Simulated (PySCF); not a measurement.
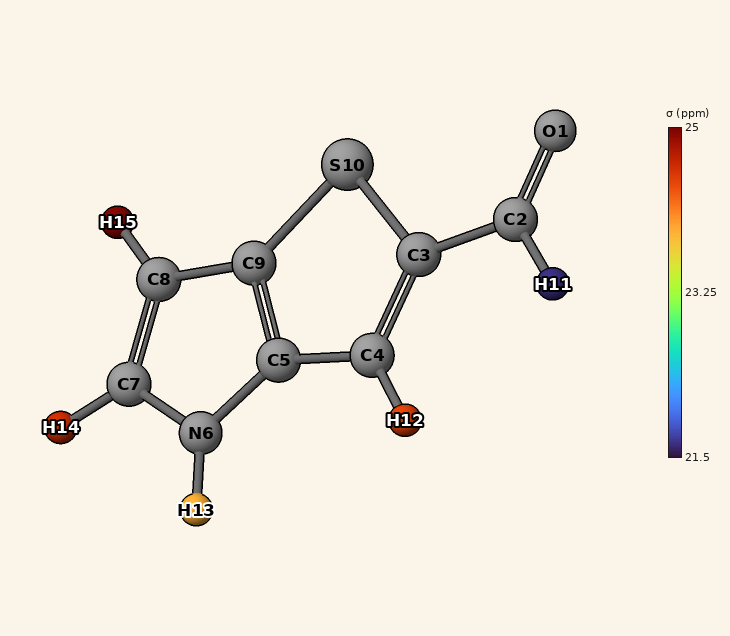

Atoms are coloured by their isotropic NMR shieldings (H only, the others grey). The geometry was computed by an optimisation with GFN2-xTB. No frequency run is at hand to confirm it as a minimum. Properties computed with GIAO PBE0/pcSseg-1 NMR shielding, non-relativistic, gas phase (PySCF 2.14.0).

Q: Which H atom is the most shielded (lowest chemical shift)?

A: H15 (24.94 ppm).

Q: Which H atom is the least shielded (highest chemical shift)?

A: H11 (21.66 ppm).

Q: How wide is the range of H shifts?

A: 3.28 ppm.

List the isotropic NMR shieldings of the H atoms.

```csv
atom,σ (ppm)
H11,21.66
H12,24.42
H13,23.88
H14,24.56
H15,24.94
```

The PBE0/pcSseg-1 NMR shielding run behind this (15 atoms in its input) took 36 s of wall time on one thread (processor not recorded).
